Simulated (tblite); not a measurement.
**Geometry relaxation of C₅H₉N₃SSi (part 1 of 4)**

The run: geometry relaxation of C₅H₉N₃SSi, SMILES C=Cc1cc(S[SiH2]N)n[nH]1. Method and program: GFN2-xTB geometry optimisation, gas phase (tblite 0.8.0).

It belongs to a series of runs on one base structure; here: H on Si replaced by NH2.

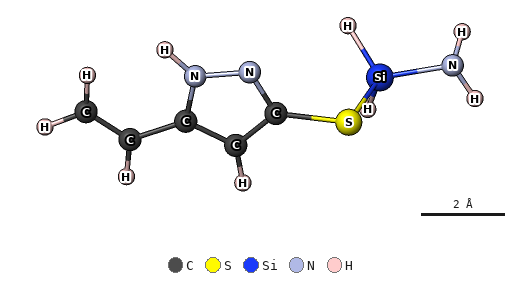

Figure 1. The input geometry (ball-and-stick view, seen at a tilt).

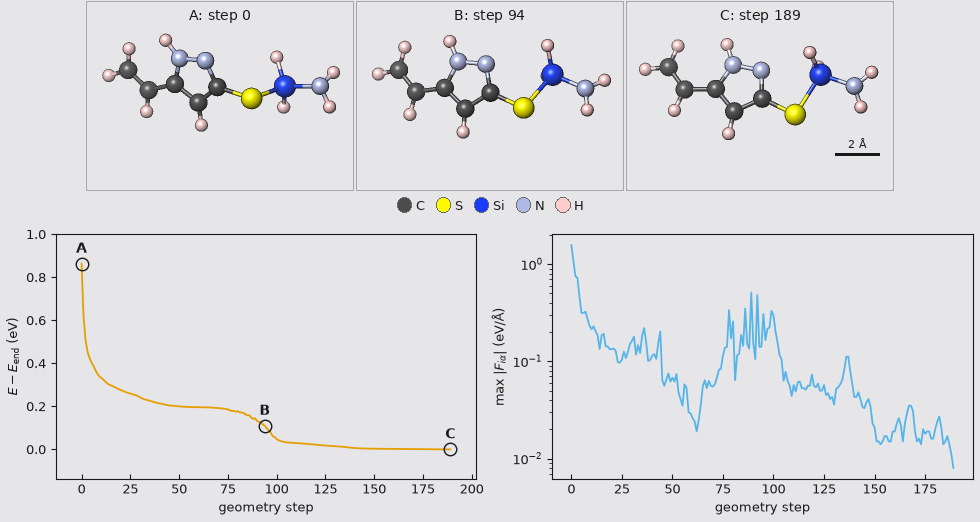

Figure 2. Frames of the relaxation (ball-and-stick view, seen at a tilt) above the curves, on which the letters mark them (steps are counted from 0).

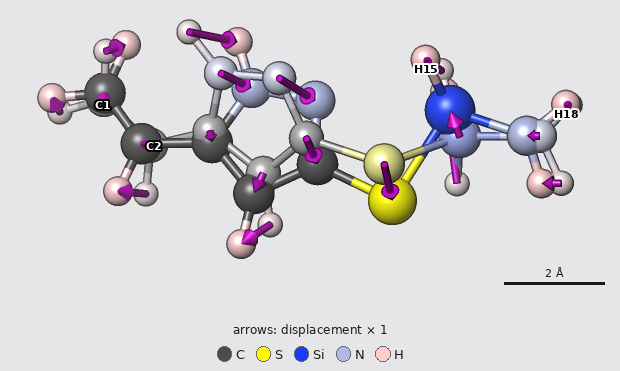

Figure 3. Start (faint) and end (solid) with the displacements as pink arrows, at true length (ball-and-stick view, seen at a tilt). The two geometries are laid on each other by the best rigid fit. H16 moves most after the best rigid fit: 1.85 Å. Largest moves by element: H 1.85 Å, N 1.50 Å, S 1.19 Å, C 0.90 Å, Si 0.61 Å. Among the contacts that change: Si7–N8 1.797 → 1.717 Å, C5–S6 1.779 → 1.729 Å, C2–C3 1.485 → 1.441 Å, N10–H19 1.046 → 1.006 Å. Among the angles that change: Si7–N8–H18 106.5° → 120.0°, C5–S6–Si7 106.9° → 94.6°, Si7–N8–H17 110.1° → 120.7°. The energy falls by 0.863 eV in 189 geometry steps. Largest force component: 1.6 eV/Å at the start, 0.008 eV/Å at the end. (Atoms are counted from 1 in the order of the input.)

These pictures come from the run below.

**Input**
```
{"job": {"kind": "relax", "xc": "GFN2-xTB", "basis": "xTB"}, "charge": 0, "multiplicity": 1}
C     -4.102200     0.334500    -0.574100
C     -3.031600    -0.395000    -0.818300
C     -1.795800    -0.189500    -0.020800
C     -0.593400    -0.858600    -0.151200
C      0.255000    -0.317900     0.813400
S      1.946200    -0.736700     1.171600
Si     3.177500     0.508100    -0.080800
N      4.853500     0.550000     0.567000
N     -0.433400     0.639400     1.447100
N     -1.675300     0.727400     0.962000
H     -5.010100     0.144600    -1.184700
H     -4.150200     1.096000     0.177600
H     -3.037500    -1.169400    -1.576400
H     -0.351900    -1.674900    -0.847300
H      2.549000     1.844000    -0.109500
H      3.124800    -0.024400    -1.437300
H      5.407700    -0.240900     0.177100
H      5.285000     1.416000     0.206700
H     -2.427100     1.386900     1.270100
```

The first line tells a small driver script what to run in tblite; the rest is the geometry in Å.

Command:
```bash
OMP_NUM_THREADS=1 python <driver script> task.json out
```

**The program's output**
```
step      E/eV     max force
  0    -789.53961    2.292
  1    -789.78418    1.249
  2    -789.89312    0.862
  3    -789.94774    0.826
  4    -789.97590    0.549
  5    -789.99735    0.355
  6    -790.01317    0.360
  7    -790.03280    0.418
  8    -790.04975    0.386
  9    -790.06227    0.237
 10    -790.06973    0.229
 11    -790.07706    0.257
 12    -790.08614    0.224
 13    -790.09498    0.204
 14    -790.10101    0.151
 15    -790.10506    0.207
 16    -790.10916    0.236
 17    -790.11387    0.195
 18    -790.11872    0.157
 19    -790.12301    0.152
 20    -790.12686    0.166
 21    -790.13065    0.175
 22    -790.13455    0.139
 23    -790.13788    0.124
 24    -790.14060    0.132
 25    -790.14302    0.139
 26    -790.14569    0.149
 27    -790.14836    0.132
 28    -790.15160    0.162
 29    -790.15573    0.197
 30    -790.16079    0.185
 31    -790.16571    0.188
 32    -790.16939    0.123
 33    -790.17203    0.162
 34    -790.17451    0.132
 35    -790.17726    0.190
 36    -790.17995    0.237
 37    -790.18285    0.160
 38    -790.18528    0.103
 39    -790.18755    0.116
 40    -790.18896    0.125
 41    -790.19074    0.129
 42    -790.19293    0.117
 43    -790.19536    0.162
 44    -790.19649    0.224
 45    -790.19881    0.080
 46    -790.19966    0.064
 47    -790.20046    0.069
 48    -790.20128    0.078
 49    -790.20223    0.075
 50    -790.20303    0.083
 51    -790.20393    0.066
 52    -790.20465    0.077
 53    -790.20514    0.056
 54    -790.20543    0.054
 55    -790.20571    0.046
 56    -790.20606    0.060
 57    -790.20640    0.055
 58    -790.20663    0.031
 59    -790.20676    0.029
 60    -790.20687    0.032
 61    -790.20699    0.030
 62    -790.20709    0.022
 63    -790.20718    0.028
 64    -790.20731    0.038
 65    -790.20753    0.060
 66    -790.20793    0.070
 67    -790.20852    0.070
 68    -790.20926    0.079
 69    -790.21003    0.068
 70    -790.21081    0.058
 71    -790.21164    0.066
 72    -790.21253    0.088
 73    -790.21352    0.102
 74    -790.21491    0.100
 75    -790.21715    0.129
 76    -790.22037    0.164
 77    -790.22379    0.151
 78    -790.22357    0.376
 79    -790.22754    0.186
 80    -790.22525    0.270
 81    -790.22974    0.080
 82    -790.23116    0.117
 83    -790.23296    0.123
 84    -790.24043    0.194
 85    -790.24390    0.170
 86    -790.24423    0.361
 87    -790.25559    0.188
 88    -790.26112    0.150
 89    -790.25841    0.527
 90    -790.27147    0.168
 91    -790.27547    0.116
 92    -790.27771    0.488
 93    -790.28791    0.168
 94    -790.29333    0.166
 95    -790.30519    0.308
 96    -790.31504    0.196
 97    -790.32571    0.219
 98    -790.34165    0.236
 99    -790.34555    0.349
100    -790.35537    0.317
101    -790.35998    0.254
102    -790.36364    0.157
103    -790.36671    0.128
104    -790.36886    0.126
105    -790.37032    0.067
106    -790.37116    0.089
107    -790.37187    0.066
108    -790.37239    0.065
109    -790.37283    0.062
110    -790.37326    0.061
111    -790.37410    0.058
112    -790.37466    0.062
113    -790.37539    0.065
114    -790.37639    0.060
115    -790.37718    0.058
116    -790.37791    0.052
117    -790.37855    0.065
118    -790.37924    0.065
119    -790.38010    0.085
120    -790.38108    0.088
121    -790.38203    0.064
122    -790.38280    0.069
123    -790.38354    0.057
124    -790.38433    0.060
125    -790.38514    0.067
126    -790.38579    0.057
127    -790.38632    0.058
128    -790.38689    0.050
129    -790.38753    0.044
130    -790.38813    0.044
131    -790.38863    0.063
132    -790.38917    0.069
133    -790.38984    0.058
134    -790.39072    0.067
135    -790.39178    0.088
136    -790.39300    0.119
137    -790.39423    0.120
138    -790.39532    0.082
139    -790.39613    0.063
140    -790.39678    0.056
141    -790.39733    0.053
142    -790.39785    0.053
143    -790.39826    0.043
144    -790.39855    0.038
145    -790.39880    0.038
146    -790.39904    0.040
147    -790.39925    0.045
148    -790.39943    0.040
149    -790.39956    0.030
150    -790.39968    0.025
151    -790.39978    0.018
152    -790.39986    0.019
153    -790.39993    0.018
154    -790.39999    0.016
155    -790.40006    0.020
156    -790.40012    0.021
157    -790.40018    0.020
158    -790.40023    0.019
159    -790.40030    0.020
160    -790.40039    0.022
161    -790.40050    0.027
162    -790.40061    0.028
163    -790.40070    0.024
164    -790.40077    0.019
165    -790.40082    0.025
166    -790.40090    0.030
167    -790.40102    0.035
168    -790.40119    0.035
169    -790.40137    0.032
170    -790.40150    0.021
171    -790.40158    0.018
172    -790.40164    0.019
173    -790.40170    0.017
174    -790.40175    0.023
175    -790.40181    0.020
176    -790.40188    0.023
177    -790.40197    0.021
178    -790.40206    0.020
179    -790.40214    0.018
180    -790.40221    0.020
181    -790.40230    0.025
182    -790.40242    0.028
183    -790.40255    0.023
184    -790.40264    0.016
185    -790.40269    0.015
186    -790.40271    0.018
187    -790.40273    0.015
188    -790.40276    0.012
189    -790.40278    0.008
```

**Trajectory as extended XYZ (Å, eV, eV/Å), 43 of the 190 frames kept, from step=0 to step=189**
```
19
Properties=species:S:1:pos:R:3:forces:R:3 step=0 energy=-789.53961
C    -4.1022    0.3345   -0.5741   -1.4320  -0.3280  -0.9930
C    -3.0316   -0.3950   -0.8183    1.2930   0.1500   0.9200
C    -1.7958   -0.1895   -0.0208   -1.4760  -0.7830  -1.5690
C    -0.5934   -0.8586   -0.1512    0.2360  -1.1270  -0.8460
C     0.2550   -0.3179    0.8134   -0.8920   1.1340   0.0070
S     1.9462   -0.7367    1.1716   -0.3840  -0.1180   0.2510
Si    3.1775    0.5081   -0.0808    0.5720   0.5210   0.3890
N     4.8535    0.5500    0.5670   -0.7240  -0.1050  -1.5670
N    -0.4334    0.6394    1.4471    0.7340   0.9570   1.3040
N    -1.6753    0.7274    0.9620    0.4980  -0.4860  -0.2800
H    -5.0101    0.1446   -1.1847    0.6460   0.3910   0.6880
H    -4.1502    1.0960    0.1776   -0.1340   0.0990   0.0100
H    -3.0375   -1.1694   -1.5764    0.2120   0.1640   0.1880
H    -0.3519   -1.6749   -0.8473   -0.2730   0.6720   0.5150
H     2.5490    1.8440   -0.1095    0.2830  -0.2810   0.1380
H     3.1248   -0.0244   -1.4373   -0.0140  -0.1330  -0.1200
H     5.4077   -0.2409    0.1771   -0.4820   0.7970   0.6180
H     5.2850    1.4160    0.2067   -0.1120  -0.6900   0.4710
H    -2.4271    1.3869    1.2701    1.4490  -0.8340  -0.1230
19
Properties=species:S:1:pos:R:3:forces:R:3 step=4 energy=-789.97590
C    -4.1214    0.3261   -0.5905   -0.3580   0.0910  -0.0560
C    -3.0282   -0.3876   -0.7970    0.2820  -0.1310   0.0370
C    -1.8053   -0.2162   -0.0551    0.0700  -0.0370   0.0480
C    -0.5935   -0.8708   -0.1581    0.2300   0.0270  -0.0110
C     0.2352   -0.2645    0.8068    0.2630  -0.1430  -0.1540
S     1.9081   -0.7333    1.1801   -0.0080   0.0830   0.0200
Si    3.1707    0.5199   -0.0790   -0.4670  -0.2170  -0.1910
N     4.7984    0.5528    0.4843   -0.0450   0.0390  -0.0900
N    -0.4252    0.6717    1.4745    0.1800  -0.0790  -0.2240
N    -1.6389    0.6902    0.9397   -0.0030  -0.0130  -0.0240
H    -5.0113    0.1609   -1.1694   -0.0640   0.0400   0.0050
H    -4.1669    1.0901    0.1614   -0.1180   0.1310   0.0620
H    -3.0160   -1.1537   -1.5564    0.0950  -0.0590  -0.0290
H    -0.3535   -1.6611   -0.8364    0.1410  -0.0310   0.0170
H     2.5696    1.8350   -0.0944    0.0260   0.2090   0.1350
H     3.1206   -0.0317   -1.4352   -0.1340  -0.1040  -0.0590
H     5.3893   -0.2181    0.2141   -0.0650  -0.1750   0.1800
H     5.2901    1.3947    0.2367    0.0580   0.1690   0.1330
H    -2.3317    1.3351    1.2665   -0.0840   0.1990   0.2010
19
Properties=species:S:1:pos:R:3:forces:R:3 step=9 energy=-790.06227
C    -4.1354    0.3244   -0.5926    0.0880  -0.0020   0.0390
C    -3.0255   -0.3891   -0.7827   -0.0260   0.0260  -0.0040
C    -1.7894   -0.2276   -0.0512    0.0060   0.1510   0.0550
C    -0.5650   -0.8720   -0.1820   -0.1050   0.0530   0.0580
C     0.2726   -0.2641    0.7675    0.0040  -0.0120   0.0550
S     1.9201   -0.7277    1.2038    0.0460   0.0340  -0.1140
Si    3.1073    0.5120   -0.1198    0.1050   0.1300  -0.1490
N     4.7425    0.5630    0.4102    0.0080  -0.0240   0.0850
N    -0.3782    0.6784    1.4333   -0.0280   0.0160   0.0190
N    -1.6124    0.6896    0.9393    0.1150   0.0290  -0.0560
H    -5.0326    0.1708   -1.1711    0.1520  -0.0790  -0.0080
H    -4.2075    1.1041    0.1529    0.0470  -0.0990  -0.0550
H    -2.9836   -1.1563   -1.5473   -0.0760   0.0540   0.0660
H    -0.3069   -1.6754   -0.8382   -0.0080  -0.0050  -0.0570
H     2.5888    1.8721   -0.0498   -0.0100  -0.0820  -0.0020
H     3.0635   -0.0736   -1.4667   -0.2320   0.0090   0.0460
H     5.3413   -0.2382    0.2886   -0.1070  -0.0220   0.0910
H     5.2813    1.4051    0.2903   -0.1280  -0.0350   0.0150
H    -2.2907    1.3439    1.3080    0.1490  -0.1450  -0.0840
19
Properties=species:S:1:pos:R:3:forces:R:3 step=14 energy=-790.10101
C    -4.1235    0.3209   -0.5873    0.0050   0.0140   0.0030
C    -3.0097   -0.3808   -0.7692    0.0610  -0.0040  -0.0210
C    -1.7692   -0.2105   -0.0518    0.0760  -0.0710  -0.0390
C    -0.5562   -0.8721   -0.1860    0.1090  -0.0270  -0.0100
C     0.2960   -0.2738    0.7565    0.0330   0.0570   0.0070
S     1.9496   -0.7145    1.1714   -0.0140  -0.1340   0.0090
Si    3.0920    0.5333   -0.1750   -0.0760  -0.0440   0.1230
N     4.7039    0.5593    0.3999   -0.0950  -0.0030   0.0250
N    -0.3365    0.6821    1.4192    0.0140   0.0130   0.0420
N    -1.5665    0.7091    0.9249   -0.0300   0.0100   0.0090
H    -5.0011    0.1433   -1.1825   -0.0050  -0.0460  -0.0060
H    -4.2140    1.0985    0.1495    0.0240   0.0640   0.0630
H    -2.9877   -1.1501   -1.5272    0.0550  -0.0530  -0.0160
H    -0.2934   -1.6698   -0.8488   -0.0780  -0.0090  -0.0340
H     2.5887    1.8849   -0.0291   -0.0500   0.0680  -0.1050
H     2.9433   -0.0947   -1.4869   -0.0620   0.1010  -0.0930
H     5.2807   -0.2638    0.3689    0.0150   0.0450   0.0540
H     5.2414    1.4049    0.3265    0.0610  -0.0900  -0.0310
H    -2.2477    1.3333    1.3196   -0.0420   0.1100   0.0220
19
Properties=species:S:1:pos:R:3:forces:R:3 step=18 energy=-790.11872
C    -4.1090    0.3214   -0.5826    0.0560  -0.0340  -0.0030
C    -2.9914   -0.3774   -0.7699   -0.0210  -0.0150   0.0100
C    -1.7483   -0.2077   -0.0559   -0.0760   0.1080   0.0560
C    -0.5368   -0.8715   -0.1848   -0.1240   0.0800  -0.0390
C     0.3104   -0.2689    0.7598   -0.0320  -0.0850  -0.0160
S     1.9559   -0.7439    1.1575   -0.0110  -0.0480   0.0790
Si    3.0689    0.5344   -0.1750    0.0060   0.0300  -0.0480
N     4.6772    0.5546    0.4166   -0.0030   0.0060  -0.0070
N    -0.3247    0.6850    1.4242    0.0080  -0.0110  -0.0560
N    -1.5547    0.7180    0.9210    0.0400  -0.0350   0.0400
H    -4.9810    0.1198   -1.1839    0.0290   0.0560   0.1030
H    -4.2037    1.1029    0.1575    0.0180  -0.0780  -0.1090
H    -2.9790   -1.1572   -1.5211    0.0750   0.0290   0.0230
H    -0.3101   -1.6686   -0.8618    0.0780  -0.0050   0.0370
H     2.5731    1.8979   -0.0541   -0.0190  -0.0590  -0.0410
H     2.8810   -0.0652   -1.5065    0.0190   0.1420   0.0650
H     5.2605   -0.2650    0.4093   -0.0930  -0.0480   0.0440
H     5.2383    1.3833    0.3245   -0.0320   0.0010  -0.0630
H    -2.2365    1.3477    1.3177    0.0830  -0.0340  -0.0740
19
Properties=species:S:1:pos:R:3:forces:R:3 step=22 energy=-790.13455
C    -4.0887    0.3138   -0.5803   -0.0840  -0.0020  -0.0220
C    -2.9710   -0.3776   -0.7652    0.0120   0.0070  -0.0070
C    -1.7353   -0.1898   -0.0541    0.0630  -0.0750  -0.0520
C    -0.5326   -0.8619   -0.1963    0.0840  -0.1050   0.0350
C     0.3231   -0.2833    0.7534    0.0090   0.0030   0.0080
S     1.9625   -0.7771    1.1548   -0.0070   0.1030  -0.0920
Si    3.0386    0.5395   -0.1833    0.0170  -0.0230   0.1160
N     4.6410    0.5505    0.4202   -0.0540   0.0420  -0.0120
N    -0.2952    0.6833    1.4159    0.0310  -0.0530   0.0680
N    -1.5278    0.7243    0.9246    0.0130   0.0320  -0.0230
H    -4.9618    0.1057   -1.1672   -0.1270  -0.0160  -0.0490
H    -4.1920    1.0981    0.1465    0.0520   0.0760   0.0680
H    -2.9467   -1.1604   -1.5091    0.0500  -0.0290  -0.0300
H    -0.3047   -1.6656   -0.8651    0.0150   0.0050   0.0010
H     2.5522    1.9048   -0.0810   -0.0540   0.0020   0.0540
H     2.8066   -0.0095   -1.5221    0.0500   0.0150  -0.0340
H     5.2016   -0.2808    0.4780   -0.0560  -0.1030   0.0330
H     5.2224    1.3622    0.3141   -0.0080   0.0270  -0.0940
H    -2.2021    1.3632    1.3089   -0.0030   0.0930   0.0320
```

Timing: the GFN2-xTB geometry optimisation behind this (19 atoms in its input) took 4.2 s on one thread of Intel Xeon at 2.5 GHz, with a peak memory of 0.18 GiB. The host was shared with other jobs, which can slow a run.
